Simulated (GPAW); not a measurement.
## C₂H₃AlO: atomisation calculation

- system: C₂H₃AlO
- method: LDA (PW92)/plane waves, scalar-relativistic datasets (GPAW 26.7.0)

The geometry comes from this level: GFN2-xTB.

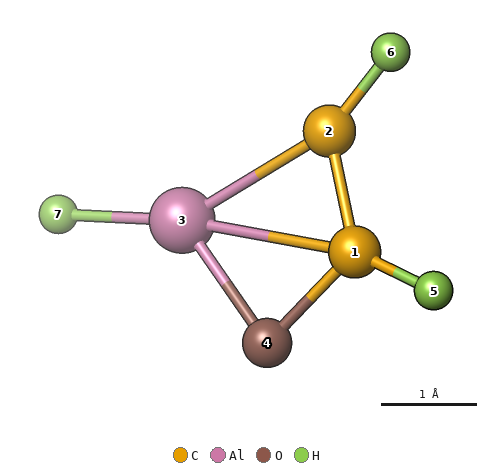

Figure 1. The structure (ball-and-stick view, seen at a tilt; atoms are numbered from 1 in the order of the input). Sticks mark near contacts. Bond lengths as drawn: Al–C 1.97 to 2.17 Å, Al–H 1.52 Å, Al–O 1.74 Å, C–C 1.35 Å, C–H 1.08 Å and C–O 1.38 Å.

## Input file (atomise.py)
```python
from ase import Atoms
from ase.io import read
from gpaw import GPAW, PW

molecule = read('molecule.xyz')
molecule.center(vacuum=4.5)

calc = GPAW(mode=PW(300), xc='LDA', maxiter=100, symmetry='off', txt='-')
molecule.calc = calc

e = molecule.get_potential_energy()
e_mol = {'LDA': e}

e_atom = {}
for symbol in sorted(set(molecule.symbols)):
    atom = Atoms(symbol, cell=molecule.cell, pbc=molecule.pbc)
    atom.center()
    atom.calc = GPAW(mode={'name': 'pw', 'ecut': 300},
                     hund=True,
                     symmetry='off',
                     xc='LDA',
                     maxiter=150,
                     txt=f'{symbol}_atom.txt')
    e = atom.get_potential_energy()
    e_atom[symbol] = {'LDA': e}

atomisation = {xc: sum(e_atom[x][xc] for x in molecule.symbols) - e_mol[xc] for xc in e_mol}
for xc, de in atomisation.items():
    print(f'{xc:32} {de:9.3f} eV')
```

## File molecule.xyz
```
7

C     -0.737550     0.431130    -0.384470
C     -0.028900     0.652060     0.744290
Al     0.911350    -0.915920     0.015220
O     -0.331310    -0.636070    -1.166890
H     -1.588710     0.960920    -0.790040
H     -0.250950     1.452290     1.432240
H      2.026070    -1.944410     0.149660
```

Hardware: 1 thread of Arm Neoverse V2, 24 GiB of memory available, shared host.

Run as:
```bash
python atomise.py
```

## Log
```
__  _  _
 | _ |_)|_||  |
 |__||  | ||/\| - 26.7.0

units:  Angstrom and eV
cores:  1
OpenMP: False

Versions:
  Python: 3.12.14
  ASE:    3.29.0
  Numpy:  2.5.5
  Scipy:  1.18.1
  Libxc:  7.0.0

        _gpaw.cpython-312-aarch64-linux-gnu.so

Input parameters:
  mode=PW(ecut=300.0),
  maxiter=100,
  symmetry=Symmetry(point_group=False, time_reversal=False),
  xc=XC(name='LDA')

Diagonalizing LCAO Hamiltonian
Converting LCAO to pw mode
         .------------------------------.
        /|                              |
       / |                              |
      /  |                              |
     /   |                              |
    /    |                              |
   /     |                              |
  /      |                              |
 *       |          H                   |
 |       |                              |
 |       |          C                   |
 |       |       H C                    |
 |       |            AlH               |
 |       |         O                    |
 |       .------------------------------.
 |      /                              /
 |     /                              /
 |    /                              /
 |   /                              /
 |  /                              /
 | /                              /
 |/                              /
 *------------------------------*

Atoms  # Å, Bohr magnetons
|   | symbol |        x |        y |        z |    initial magnetic moments |
|---|--------|----------|----------|----------|-----------------------------|
| 0 |      C | 5.351160 | 6.875540 | 5.282420 | ( 0.0000,  0.0000,  0.0000) |
| 1 |      C | 6.059810 | 7.096470 | 6.411180 | ( 0.0000,  0.0000,  0.0000) |
| 2 |     Al | 7.000060 | 5.528490 | 5.682110 | ( 0.0000,  0.0000,  0.0000) |
| 3 |      O | 5.757400 | 5.808340 | 4.500000 | ( 0.0000,  0.0000,  0.0000) |
| 4 |      H | 4.500000 | 7.405330 | 4.876850 | ( 0.0000,  0.0000,  0.0000) |
| 5 |      H | 5.837760 | 7.896700 | 7.099130 | ( 0.0000,  0.0000,  0.0000) |
| 6 |      H | 8.114780 | 4.500000 | 5.816550 | ( 0.0000,  0.0000,  0.0000) |

Unit cell  # Å
| periodic |         x |         y |         z |   lengths |    angles |
|----------|-----------|-----------|-----------|-----------|-----------|
|       no | 12.614780 |  0.000000 |  0.000000 | 12.614780 | 90.000000 |
|       no |  0.000000 | 12.396700 |  0.000000 | 12.396700 | 90.000000 |
|       no |  0.000000 |  0.000000 | 11.599130 | 11.599130 | 90.000000 |

Number of symmetries: 1
Symmetry operations  # r_c * U_cc + t_c -> r_c
|   | kind |            matrix            |
|---|------|------------------------------|
| 0 |  E   |  1, 0, 0,  0, 1, 0,  0, 0, 1 |

BZ-sampling:
  Number of BZ points: 1
  Number of IBZ points: 1

  Monkhorst-Pack size: [1, 1, 1]
  Monkhorst-Pack shift: [0, 0, 0]

K-points  # in reciprocal-cell coordinates
|   |                                coordinates |     weight |
|---|--------------------------------------------|------------|
| 0 | (  0.00000000,   0.00000000,   0.00000000) | 1.00000000 |

Plane wave coefficients: 10687
Cutoff: 300.0 eV

Spin-components: 1 (collinear spins)
Bands:           16
Projectors:      29
Spin-degeneracy: 2
Datatype:        float64

  Storage: CPU
  Wave functions: 2_735_872 bytes (2_735_872 per core)
  Projectors: 5_813_728 bytes (5_813_728 per core)

Parallelization:
  kpt:    1
  domain: 1
  band:   1

Density:
  Valence electrons: 20.0
  Components: 1
  Grid points: [54 50 48]
  Charge: 0.0  # |e|

Potential:
  Grid points: [54 50 48]

species:
  C:
    name:    Carbon
    Z:       6.0
    valence: 4
    core:    2
    charge:  0.0  # [|e|]
    file:    C.LDA.gz
    compensation charges:
      type: gauss
      rc: 0.20  # [Å]
      lmax: 2
    cutoffs:
      filter: 1.14  # [Å]
      core: 1.14  # [Å]
    projectors
    | kind |    occ | energy [eV] | rcut [Å] |
    |------|--------|-------------|----------|
    |   2s |  2.000 |     -13.639 |    0.635 |
    |   2p |  2.000 |      -5.414 |    0.635 |
    |    s |        |      13.573 |    0.635 |
    |    p |        |      21.797 |    0.635 |
    |    d |        |       0.000 |    0.635 |

    Using partial waves for C as LCAO basis

  Al:
    name:    Aluminium
    Z:       13.0
    valence: 3
    core:    10
    charge:  0.0  # [|e|]
    file:    Al.LDA.gz
    compensation charges:
      type: gauss
      rc: 0.34  # [Å]
      lmax: 2
    cutoffs:
      filter: 1.91  # [Å]
      core: 2.36  # [Å]
    projectors
    | kind |    occ | energy [eV] | rcut [Å] |
    |------|--------|-------------|----------|
    |   3s |  2.000 |      -7.830 |    1.085 |
    |   3p |  1.000 |      -2.783 |    1.085 |
    |    s |        |      19.382 |    1.085 |
    |    p |        |      24.428 |    1.085 |
    |    d |        |       0.000 |    1.085 |

    Using partial waves for Al as LCAO basis

  O:
    name:    Oxygen
    Z:       8.0
    valence: 6
    core:    2
    charge:  0.0  # [|e|]
    file:    O.LDA.gz
    compensation charges:
      type: gauss
      rc: 0.21  # [Å]
      lmax: 2
    cutoffs:
      filter: 1.17  # [Å]
      core: 0.83  # [Å]
    projectors
    | kind |    occ | energy [eV] | rcut [Å] |
    |------|--------|-------------|----------|
    |   2s |  2.000 |     -23.752 |    0.688 |
    |   2p |  4.000 |      -9.195 |    0.598 |
    |    s |        |       3.459 |    0.688 |
    |    p |        |      18.016 |    0.598 |
    |    d |        |       0.000 |    0.619 |

    Using partial waves for O as LCAO basis

  H:
    name:    Hydrogen
    Z:       1.0
    valence: 1
    core:    0
    charge:  0.0  # [|e|]
    file:    H.LDA.gz
    compensation charges:
      type: gauss
      rc: 0.15  # [Å]
      lmax: 2
    cutoffs:
      filter: 0.85  # [Å]
      core: 0.53  # [Å]
    projectors
    | kind |    occ | energy [eV] | rcut [Å] |
    |------|--------|-------------|----------|
    |   1s |  1.000 |      -6.353 |    0.476 |
    |    s |        |      20.858 |    0.476 |
    |    p |        |       0.000 |    0.476 |

    Using partial waves for H as LCAO basis

Reference energy: -10680.321326  # eV

eigensolver:
  PPCG
  Converge bands: occupied
  niter=2

density mixing:
  MSR1-Mixer
  Pratt-step length: 0.05
  Maximum mixing coefficient: 0.75
  Old densities: 10
  SVD Regularization: 0.005
  Good broyden scale: 1.0
  Trust region scale: 1.0
  Backstep threshold: 4.0
  History deletion threshold: 6.0
  Fourier metric: weight=20.0, sigma=0.015

occupation numbers:
  # Zero width

poisson solver:
  ecut: 2400.0  # eV

xc functional:
  name: None

Initialization done in: 0.627 s

convergence criteria:
- Maximum [total energy] change in last 3 cyles: 0.0005 eV / valence electron
- Maximum integral of absolute [dens]ity change: 0.0001 electrons / valence electron
- Maximum integral of absolute [eigenst]ate change: 4e-08 eV^2 / valence electron
maximum number of iterations: 100

SCF iterations
|iter     |     time |      energy | eigst |  dens |
|---------|----------|-------------|-------|-------|
|iter:   1| 00:00:00 |  -35.720359 | +0.37 |       |
|iter:   2| 00:00:01 |  -34.879103 | -1.45 | -0.60 |
|iter:   3| 00:00:02 |  -31.290563 | -0.54 | -0.64 |
|iter:   4| 00:00:02 |  -31.202230 | -1.22 | -1.24 |
|iter:   5| 00:00:03 |  -31.100778 | -1.83 | -1.46 |
|iter:   6| 00:00:03 |  -31.095075 | -2.98 | -1.84 |
|iter:   7| 00:00:04 |  -31.095136c| -4.30 | -2.41 |
|iter:   8| 00:00:04 |  -31.095162c| -5.45 | -2.87 |
|iter:   9| 00:00:05 |  -31.095165c| -6.21 | -3.35 |
|iter:  10| 00:00:05 |  -31.095164c| -7.23 | -4.08c|
|iter:  11| 00:00:06 |  -31.095164c| -7.51c| -4.64c|

Converged in 11 steps
SCF loop duration: 5.374 s (0.489 s/step)
Energy contributions relative to reference atoms: (reference = -10680.321326)

Energy contributions:
  Kinetic:          10.593258
  Coulomb:          -4.966878
  Zero:              0.089722
  External:          0.000000
  Xc:              -36.811266
  Entropy:           0.000000
  Spinorbit:         0.000000
  ----------------------------
  Free energy:     -31.095164
  Extrapolated:    -31.095164

dipole moment: (0.174609, -0.082478, 0.114520)  # |e|*Ang

Fermi level: -3.709
Eigenvalues  # (at kpt = [0.000, 0.000, 0.000])
| band index |      eig [eV] | occ [0-2] |
|------------|---------------|-----------|
|          0 |       -26.249 |     2.000 |
|        ... |               |           |
|          2 |       -13.764 |     2.000 |
|          3 |       -11.825 |     2.000 |
|          4 |       -10.203 |     2.000 |
|          5 |        -9.405 |     2.000 |
|          6 |        -9.289 |     2.000 |
|          7 |        -7.394 |     2.000 |
|          8 |        -6.472 |     2.000 |
|          9 |        -5.250 |     2.000 |
|         10 |        -2.167 |     0.000 |
|         11 |        -0.706 |     0.000 |
|         12 |        -0.573 |     0.000 |
|         13 |        -0.092 |     0.000 |
|         14 |         0.055 |     0.000 |
|         15 |         0.494 |     0.000 |

Gap: 3.083 eV
Transition (v -> c):
  (s=0, k=0, n=9, [0.00, 0.00, 0.00]) -> (s=0, k=0, n=10, [0.00, 0.00, 0.00])
No difference between direct/indirect transitions
vacuum-level: 0.273  # V
LDA                                 32.334 eV
```

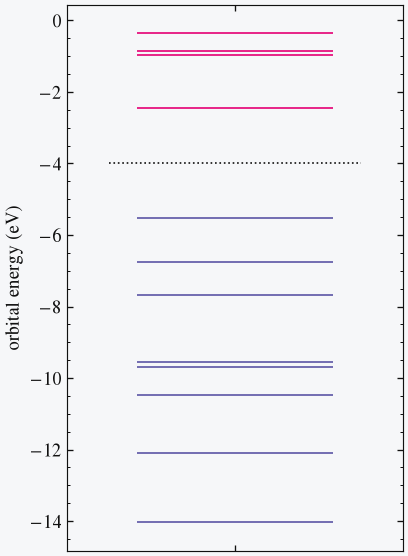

Figure 2. Orbital energies near the frontier; the dotted line parts filled from empty levels, and levels within 0.02 eV of each other stand side by side. Highest filled −5.52 eV, lowest empty −2.44 eV, 3.08 eV apart.

## Summary

- outcome: converged
- energy relative to the program's reference atoms: −31.0952 eV
- atomisation energy: 32.334 eV
- HOMO: −5.52 eV
- LUMO: −2.44 eV
- dipole moment: 1.08 D
- wall time: 21 s
- peak memory: 0.66 GiB
